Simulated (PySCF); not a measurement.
**Run report: CH7ClO3Si2, excited-state calculation**

System: CH7ClO3Si2, SMILES O[SiH](O)O[SiH2]CCl.
Method: TDDFT PBE0/def2-SVPD, vertical, gas phase, core orbitals frozen in the response (PySCF 2.14.0).

The geometry comes from this level: GFN2-xTB. It belongs to a series of runs on one base structure; here: PBE0/def2-SVPD; 3 states.

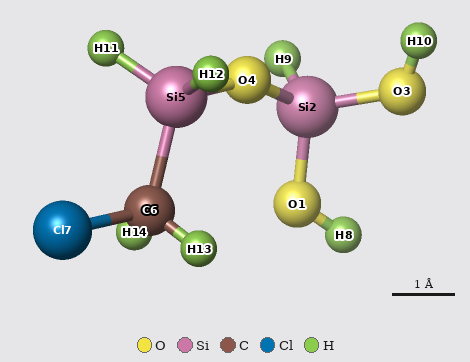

The structure (ball-and-stick view, seen at a tilt; atoms are numbered from 1 in the order of the input). Bond lengths as drawn: C–Cl 1.78 Å, C–H 1.09 Å, C–Si 1.91 Å, H–O 0.95 Å, H–Si 1.45 to 1.46 Å and O–Si 1.62 Å.

Input
```
{"job": {"kind": "uv", "xc": "PBE0", "basis": "def2-SVPD", "nstates": 3, "ntriplets": 5, "tda": false}, "charge": 0, "multiplicity": 1}
O     -1.432753     0.273204    -1.507735
Si    -1.501109    -0.887260    -0.385562
O     -2.812602    -0.590707     0.523942
O     -0.158214    -0.822880     0.521765
Si     1.306404    -0.251274     0.892922
C      1.714811     1.210938    -0.264808
Cl     3.404166     1.737898    -0.045593
H     -2.238739     0.694135    -1.793902
H     -1.515110    -2.213813    -0.972961
H     -2.935571    -1.041326     1.353739
H      2.245884    -1.346860     0.674345
H      1.224118     0.208279     2.278413
H      1.094501     2.084022    -0.071880
H      1.603536     0.945171    -1.314458
```

The first line tells a small driver script what to run in PySCF; the rest is the geometry in Å.

Launched with:
```bash
OMP_NUM_THREADS=1 python <driver script> task.json out
```

Output
```
coarse grid: 13560 points
cycle   1  E = -1305.7882829758  dE =  8.500e-01  |g| = 1.087e+00  |ddm| = 6.057e+00
cycle   2  E = -1305.4958609623  dE =  2.924e-01  |g| = 1.638e+00  |ddm| = 2.843e+00
cycle   3  E = -1306.0049880517  dE = -5.091e-01  |g| = 8.828e-02  |ddm| = 1.681e+00
cycle   4  E = -1306.0062682359  dE = -1.280e-03  |g| = 5.291e-02  |ddm| = 2.259e-01
cycle   5  E = -1306.0068100546  dE = -5.418e-04  |g| = 1.442e-02  |ddm| = 6.378e-02
cycle   6  E = -1306.0068495081  dE = -3.945e-05  |g| = 2.231e-03  |ddm| = 1.984e-02
cycle   7  E = -1306.0068507442  dE = -1.236e-06  |g| = 4.221e-04  |ddm| = 5.304e-03
final grid: 118040 points
cycle   8  E = -1306.1752009576  dE = -2.274e-05  |g| = 8.748e-03  |ddm| = 8.371e-02
cycle   9  E = -1306.1751844548  dE =  1.650e-05  |g| = 1.274e-02  |ddm| = 2.257e-02
cycle  10  E = -1306.1752160761  dE = -3.162e-05  |g| = 6.540e-04  |ddm| = 1.309e-02
cycle  11  E = -1306.1752161652  dE = -8.912e-08  |g| = 2.245e-04  |ddm| = 1.160e-03
cycle  12  E = -1306.1752161734  dE = -8.223e-09  |g| = 7.476e-05  |ddm| = 2.715e-04
cycle  13  E = -1306.1752161746  dE = -1.151e-09  |g| = 1.299e-05  |ddm| = 1.082e-04
cycle  14  E = -1306.1752161746  dE = -4.343e-11  |g| = 2.910e-06  |ddm| = 3.243e-05
```

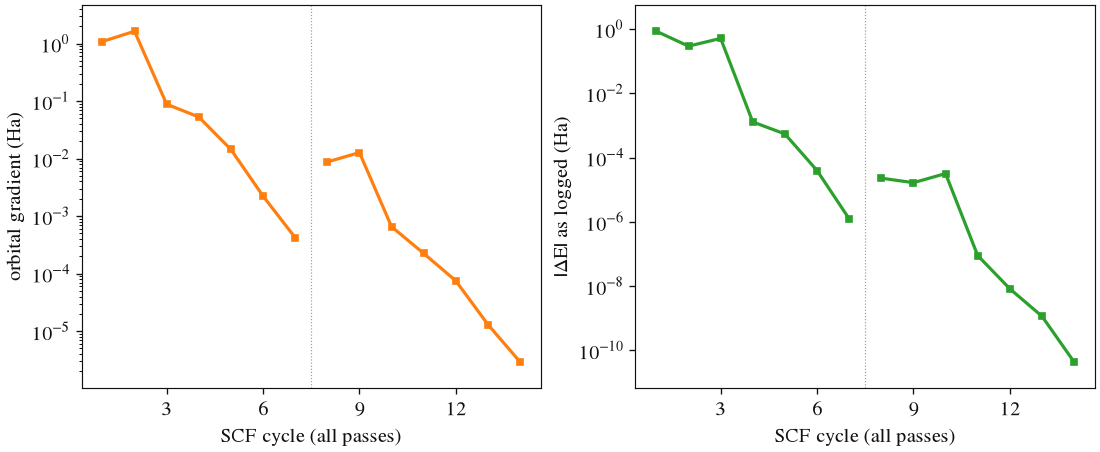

Convergence of the self-consistent field: orbital gradient and size of the energy change against the SCF cycle. The dotted line marks the change from a coarse to the final integration grid. The first 7 cycles use a coarse grid, the final grid takes over at cycle 8, and the field converges after 14 cycles in all.

```
converged SCF energy = -1306.1752161746

Static polarisability (au): isotropic 84.993, principal 73.461 79.955 101.562

Singlet excitations
state   eV       nm        f      main configurations
  1   6.5879    188.2   0.01676   H->L 0.71, H->L+1 0.23
  2   7.0879    174.9   0.00424   H-1->L 0.65, H-1->L+1 0.24
  3   7.3370    169.0   0.00119   H->L+1 0.41, H->L+3 0.28, H->L+2 0.21

Triplet excitations (Tamm-Dancoff, eV): 5.9963 6.4621 7.0611 7.2372 7.2769
```

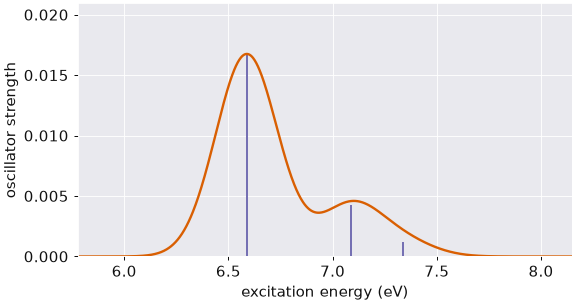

Computed excitations as sticks (degenerate states added up, dark ones marked on the axis), with a Gaussian envelope of 0.35 eV full width at half maximum, scaled to the tallest. Of the 3 states the lowest lies at 6.59 eV (f = 0.017); the strongest line is at 6.59 eV, or 188 nm (f = 0.017).

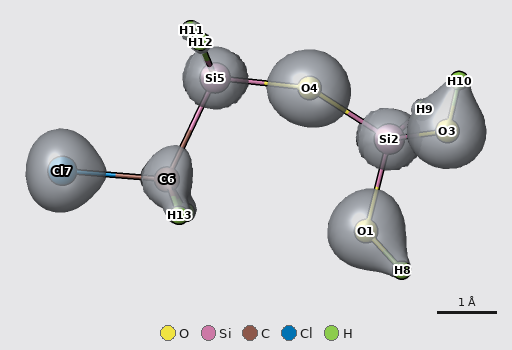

Isosurface of the total electron density at 1.5 e/Å³ (grey), seen at a tilt. At this value the surface falls into ten separate pieces. It is pinched off along the Si–O (1.62 Å), C–Cl (1.78 Å) and C–Si (1.91 Å) contacts. On the grid the lowest density along these lines, outside the cores, is 0.95 e/Å³ (Si–O, 1.62 Å), 1.2 e/Å³ (C–Cl, 1.78 Å), 0.76 e/Å³ (C–Si, 1.91 Å) and 2.4 e/Å³ (O–H, 0.95 Å).

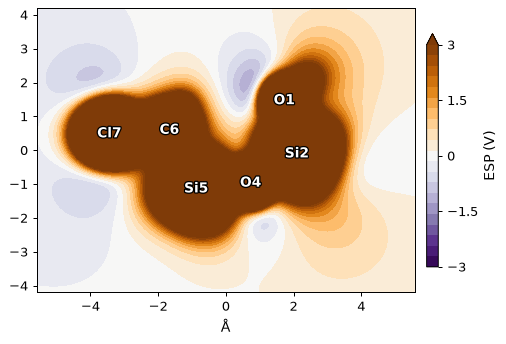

Molecular electrostatic potential on the plane of atoms Si2, O4 and Si5. Atoms in the plane: O, Si, C and Cl.

Results in brief

- outcome: converged
- total energy: −1306.175216 hartree
- HOMO: −8.00 eV
- LUMO: −0.14 eV
- dipole moment: 2.92 D
- mean polarisability: 84.99 a.u.
- lowest singlet excitation: 6.59 eV
- hardware: 1 CPU thread, shared host
- wall time: 45 s
- peak memory: 0.9 GiB

Remarks

Settings chosen away from the usual ones: PBE0/def2-SVPD; 3 states.

Hardware used: one thread of Arm Neoverse V1. The machine was shared with other jobs.
